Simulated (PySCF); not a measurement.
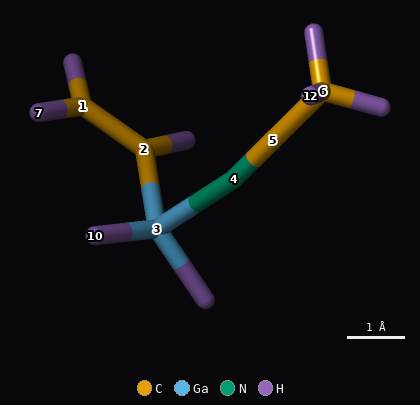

Fig. 1: The input geometry (stick view, seen at a tilt; atoms are numbered from 1 in the order of the input). Sticks mark near contacts. Bond lengths as drawn: C–C 1.33 to 1.42 Å, C–Ga 2.00 Å, C–H 1.08 to 1.09 Å, C–N 1.15 Å, Ga–H 1.54 Å and Ga–N 2.01 Å.

Run report: C$_{4}$H$_{8}$GaN, NMR shielding calculation

- system: C$_{4}$H$_{8}$GaN, SMILES C=[CH][GaH2-][N+]#CC
- method: GIAO LC-wPBE/pcSseg-1 NMR shielding, non-relativistic, IEF-PCM water (PySCF 2.14.0)

The geometry comes from this level: GFN2-xTB. It belongs to a series of runs on one base structure; here: solvent water; LC-wPBE/pcSseg-1. Figures and captions count atoms from 1; the log counts them from 0 in places.

**Output**
```
coarse grid: 53032 points
cycle   1  E = -2136.0880674983  dE =  9.009e-02  |g| = 1.028e+00  |ddm| = 3.350e+00
cycle   2  E = -2136.0836008044  dE =  4.467e-03  |g| = 1.048e+00  |ddm| = 8.663e-01
cycle   3  E = -2136.1933955108  dE = -1.098e-01  |g| = 1.020e-01  |ddm| = 4.631e-01
cycle   4  E = -2136.1950419569  dE = -1.646e-03  |g| = 6.027e-02  |ddm| = 9.038e-02
cycle   5  E = -2136.1956796804  dE = -6.377e-04  |g| = 1.066e-02  |ddm| = 4.075e-02
cycle   6  E = -2136.1957065801  dE = -2.690e-05  |g| = 3.091e-03  |ddm| = 1.497e-02
cycle   7  E = -2136.1957097778  dE = -3.198e-06  |g| = 6.229e-04  |ddm| = 5.650e-03
final grid: 112096 points
cycle   8  E = -2136.1957520177  dE = -1.016e-07  |g| = 4.185e-04  |ddm| = 1.892e-03
cycle   9  E = -2136.1957520474  dE = -2.971e-08  |g| = 4.192e-04  |ddm| = 7.411e-04
cycle  10  E = -2136.1957520663  dE = -1.890e-08  |g| = 7.107e-05  |ddm| = 2.491e-04
cycle  11  E = -2136.1957520688  dE = -2.513e-09  |g| = 5.297e-05  |ddm| = 1.786e-04
cycle  12  E = -2136.1957520698  dE = -1.049e-09  |g| = 9.718e-06  |ddm| = 1.216e-04
cycle  13  E = -2136.1957520699  dE = -3.138e-11  |g| = 2.853e-06  |ddm| = 1.634e-05
```

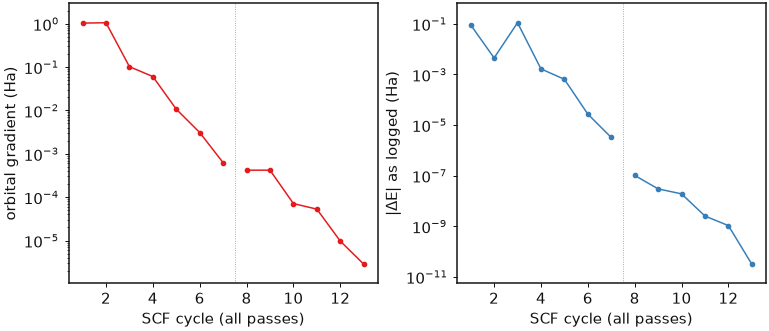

Fig. 2: Convergence of the self-consistent field: orbital gradient and size of the energy change against the SCF cycle. The dotted line marks the change from a coarse to the final integration grid. The first 7 cycles use a coarse grid, the final grid takes over at cycle 8, and the field converges after 13 cycles in all.

```
converged SCF energy = -2136.1957520699

GIAO shielding tensors (ppm)
atom      isotropic    diamagn.    paramagn.     s11        s22        s33       span
  0 C       41.328     255.084    -213.755    -93.890     55.325    162.551    256.441
  1 C       31.694     260.289    -228.595   -104.247     10.426    188.902    293.149
  2 Ga    1522.449    2637.530   -1115.081   1414.584   1570.451   1582.312    167.729
  3 N       44.625     339.307    -294.682    -99.945    -96.685    330.505    430.450
  4 C       50.247     272.877    -222.630    -63.001    -62.229    275.971    338.972
  5 C      189.785     249.036     -59.251    180.962    181.335    207.058     26.096
  6 H       25.349      32.187      -6.837     21.278     24.152     30.619      9.341
  7 H       25.032      29.651      -4.619     21.585     24.428     29.084      7.499
  8 H       24.498      32.465      -7.968     21.383     24.765     27.344      5.961
  9 H       28.283      30.644      -2.361     22.117     24.441     38.291     16.174
 10 H       28.306      29.757      -1.451     21.841     24.236     38.840     16.999
 11 H       29.143      25.670       3.473     24.068     26.660     36.701     12.633
 12 H       29.150      28.883       0.268     23.994     27.177     36.280     12.286
 13 H       29.141      25.816       3.325     24.089     26.663     36.671     12.582
```

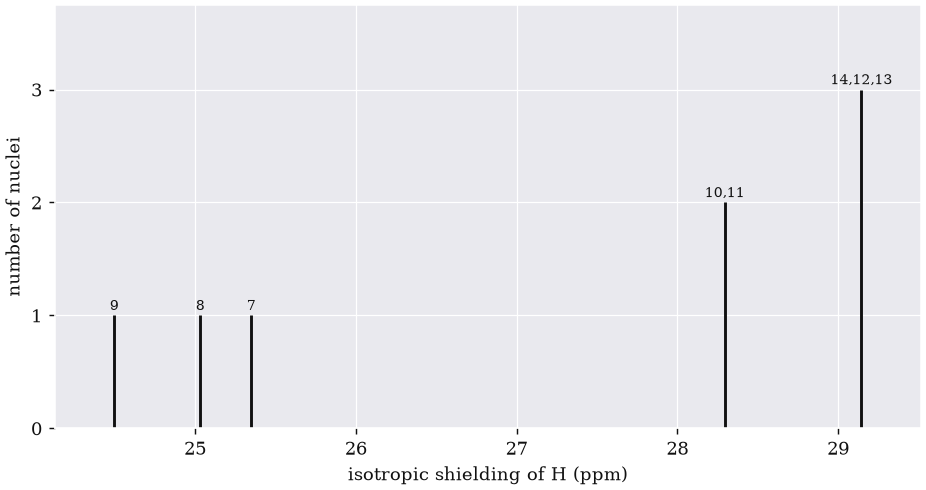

Fig. 3: Isotropic shieldings of the hydrogen nuclei in this fixed geometry, labelled by atom number; shielding grows to the right, so chemical shift grows to the left. The least shielded is H9 (24.5 ppm), the most shielded H13 (29.2 ppm).

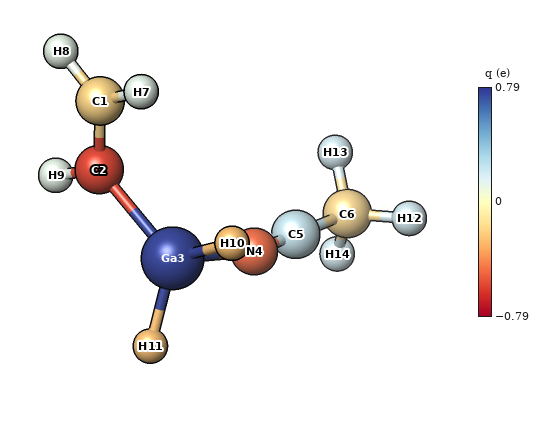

Fig. 4: Mulliken charges, as the colour of each atom (ball-and-stick view, seen at a tilt; atoms are numbered from 1 in the order of the input). By element: C −0.59 to +0.23, Ga +0.75, N −0.48 and H −0.25 to +0.20 e.

The run was set up as follows.

**Input file**
```
{"job": {"kind": "nmr", "xc": "LC-wPBE", "basis": "pcSseg-1", "solvent": "water", "pop": true}, "charge": 0, "multiplicity": 1}
C     -2.834359     0.533502     0.204385
C     -2.000312     0.063695    -0.720813
Ga    -0.861912    -1.532664    -0.344990
N      0.934571    -0.663862    -0.068766
C      1.830733     0.026039     0.129356
C      2.946909     0.877986     0.370201
H     -2.902510     0.067690     1.180696
H     -3.487446     1.384168     0.045996
H     -1.991031     0.570797    -1.689011
H     -0.946603    -2.159850     1.061978
H     -0.386566    -2.456548    -1.486103
H      3.514176     0.505405     1.223248
H      2.594599     1.887831     0.582080
H      3.589073     0.895337    -0.510422
```

The first line tells a small driver script what to run in PySCF; the rest is the geometry in Å.

Run as:
```bash
OMP_NUM_THREADS=1 python <driver script> task.json out
```

**Results in brief**

```csv
quantity,value
outcome,converged
total energy,−2136.195752 hartree
HOMO,−10.25 eV
LUMO,2.07 eV
dipole moment,9.43 D
"isotropic shielding, C",31.7 to 189.8 ppm
"isotropic shielding, Ga",1522.4 ppm
"isotropic shielding, N",44.6 ppm
"isotropic shielding, H",24.5 to 29.2 ppm
hardware,"1 CPU thread, shared host"
wall time,20 s
peak memory,0.88 GiB
```

Settings chosen away from the usual ones: solvent water; LC-wPBE/pcSseg-1. Spin–orbit coupling is left out, which matters for the heavy atoms.

Hardware: one thread of Arm Neoverse V2. The machine was shared with other jobs.
